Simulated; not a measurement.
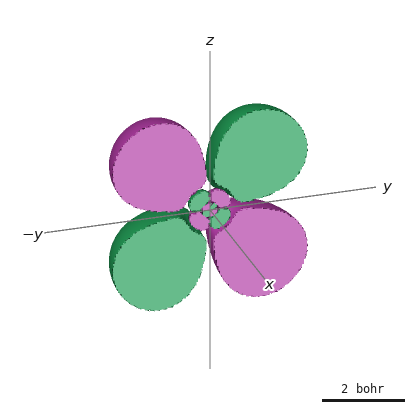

Figure 1. One occupied orbital of up spin is shown. The surface of constant |ψ| that holds about 80 % of the electron is drawn, green where ψ is positive and pink where it is negative, with the half in front of the yz plane cut away and the cut face painted. The radial function comes from the spherical calculation and is multiplied by a real spherical harmonic; the overall sign is chosen so that the largest lobe of P(r) is positive; at the scalar-relativistic level it is the large component. It is 5d(yz) of up spin. It has the nodal planes xy and xz and 2 radial nodes, at r = 0.207 and 0.617 bohr. The outermost maximum of P² lies at 1.43 bohr, ⟨r⟩ = 1.94 bohr, 90 % of the charge lies within 3.11 bohr, and the eigenvalue is −4.37 eV, with 5 electrons in the shell for this spin.

Re (charge -0.25): atomic calculation

System: Re with charge -0.25 in the configuration [Xe] 4f14 5d5.25 6s2 (5d: 5 up, 0.25 down).
Method: scalar-relativistic Kohn-Sham, LDA (Slater exchange, Perdew-Wang correlation), spin-polarised, spherical densities, finite nucleus (the in-house radial solver).

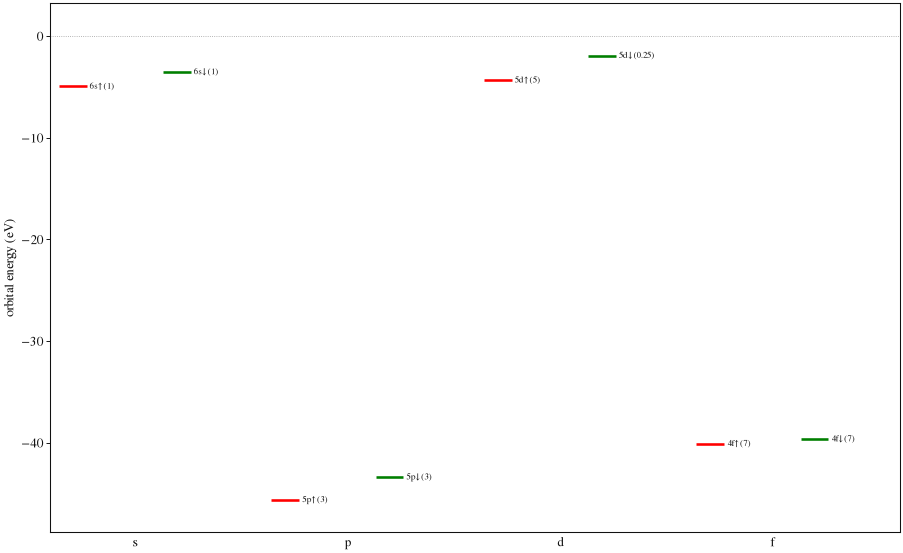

Figure 2. The outer levels are drawn (occupations in brackets, up spins at the left of each column and down spins at the right). The highest occupied level is 5d down at −1.94 eV. The highest 6 occupied levels, from the top down, are 5d down (−1.94 eV), 6s down (−3.55 eV), 5d up (−4.37 eV), 6s up (−4.97 eV), 4f down (−39.7 eV), 4f up (−40.1 eV). The largest exchange splitting (down less up) among the shells drawn in both spins is that of 5d, 2.43 eV.

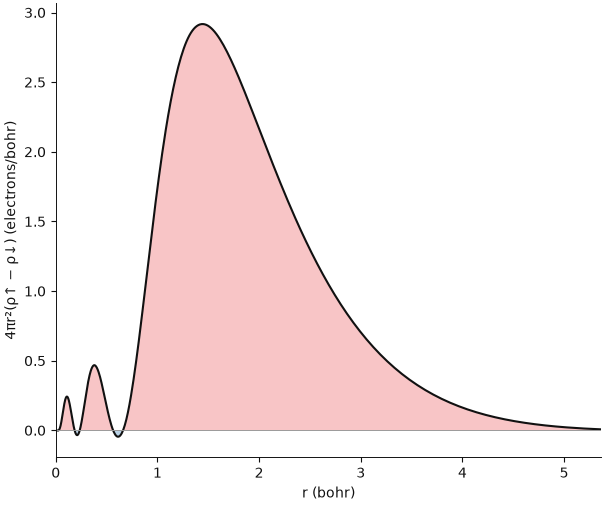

Figure 3. The radial spin density. The curve integrates to 4.75 unpaired electrons, held by 5d (+4.75). Its largest value, 2.92 electrons/bohr, lies near r = 1.4 bohr. Regions of the opposite sign hold 0.015 electrons in all, from the polarisation of filled shells.

Input and output of the run follow.

## Input
```
Z 75
configuration [Xe] 4f14 6s2 5d5 5d0.25
relativity scalar-relativistic
functional lda,pw
spin polarised
nucleus finite rms 5.3698 fm
c 137.035999084
```

Energies in input and log are in hartree, lengths in bohr (the nuclear radius in fm).

## Log
```
1s      1   1.0000       -2630.29719827
2s      1   1.0000        -456.04302839
2p      1   3.0000        -398.24978489
3s      1   1.0000        -105.49007420
3p      1   3.0000         -88.44095071
3d      1   5.0000         -69.04324710
4s      1   1.0000         -21.91243126
4p      1   3.0000         -16.31525283
4d      1   5.0000          -9.28265761
4f      1   7.0000          -1.47414377
5s      1   1.0000          -3.07351910
5p      1   3.0000          -1.67715169
6s      1   1.0000          -0.18282287
5d      1   5.0000          -0.16044008
1s      2   1.0000       -2630.29710466
2s      2   1.0000        -456.03540228
2p      2   3.0000        -398.24343488
3s      2   1.0000        -105.48664871
3p      2   3.0000         -88.43730080
3d      2   5.0000         -69.03772219
4s      2   1.0000         -21.90484470
4p      2   3.0000         -16.30759222
4d      2   5.0000          -9.27331175
4f      2   7.0000          -1.45731043
5s      2   1.0000          -3.00847964
5p      2   3.0000          -1.59504548
6s      2   1.0000          -0.13042117
5d      2   0.2500          -0.07126075
Etot -16679.96573590148
Ekin 18420.610691880705
Encl -41298.49831578791
Eh 6518.862527202242
Exc -320.9406391965166
err 9.667912937878018e-09
it 15
```

## Orbitals

| orbital | occupation | energy (eV) | ⟨r⟩ (bohr) | outer maximum (bohr) |
| --- | --- | --- | --- | --- |
| 1s up | 1 | −71574.0 | 0.01805 | 0.0113 |
| 1s down | 1 | −71574.0 | 0.01805 | 0.0113 |
| 2s up | 1 | −12409.6 | 0.07627 | 0.0646 |
| 2s down | 1 | −12409.4 | 0.07627 | 0.0646 |
| 2p up | 3 | −10836.9 | 0.06836 | 0.0530 |
| 2p down | 3 | −10836.8 | 0.06836 | 0.0530 |
| 3s up | 1 | −2870.5 | 0.1976 | 0.182 |
| 3s down | 1 | −2870.4 | 0.1976 | 0.182 |
| 3p up | 3 | −2406.6 | 0.1980 | 0.180 |
| 3p down | 3 | −2406.5 | 0.1980 | 0.180 |
| 3d up | 5 | −1878.8 | 0.1793 | 0.147 |
| 3d down | 5 | −1878.6 | 0.1793 | 0.147 |
| 4s up | 1 | −596.268 | 0.4409 | 0.413 |
| 4s down | 1 | −596.061 | 0.4409 | 0.413 |
| 4p up | 3 | −443.961 | 0.4689 | 0.433 |
| 4p down | 3 | −443.752 | 0.4688 | 0.433 |
| 4d up | 5 | −252.594 | 0.5004 | 0.443 |
| 4d down | 5 | −252.340 | 0.5001 | 0.443 |
| 5s up | 1 | −83.635 | 1.038 | 0.938 |
| 5s down | 1 | −81.865 | 1.032 | 0.935 |
| 5p up | 3 | −45.638 | 1.213 | 1.06 |
| 5p down | 3 | −43.403 | 1.205 | 1.06 |
| 4f up | 7 | −40.113 | 0.5824 | 0.416 |
| 4f down | 7 | −39.655 | 0.5787 | 0.416 |
| 6s up | 1 | −4.975 | 3.064 | 2.55 |
| 5d up | 5 | −4.366 | 1.940 | 1.43 |
| 6s down | 1 | −3.549 | 3.331 | 2.68 |
| 5d down | 0.25 | −1.939 | 2.096 | 1.43 |

## Slater integrals of the outer shells (hartree)

| integral | value |
| --- | --- |
| F0(5d,5d) | 0.4716 |
| F2(5d,5d) | 0.2360 |
| F4(5d,5d) | 0.1531 |
| F0(5d,6s) | 0.3450 |
| G2(5d,6s) | 0.0988 |
| F0(5d,4f) | 0.6267 |
| F2(5d,4f) | 0.1340 |
| F4(5d,4f) | 0.0613 |

## Summary

- outcome: converged
- total energy: −16679.9657 hartree
- kinetic energy: 18420.6107 hartree
- electron–nucleus energy: −41298.4983 hartree
- Hartree energy: 6518.8625 hartree
- exchange–correlation energy: −320.940639 hartree
- radius at density 0.001 e/bohr³: 4.79 bohr
- SCF iterations: 15
- hardware: 1 CPU thread, shared host

Timing: the run behind this took 0.31 s (wall time) on one thread (processor not recorded).
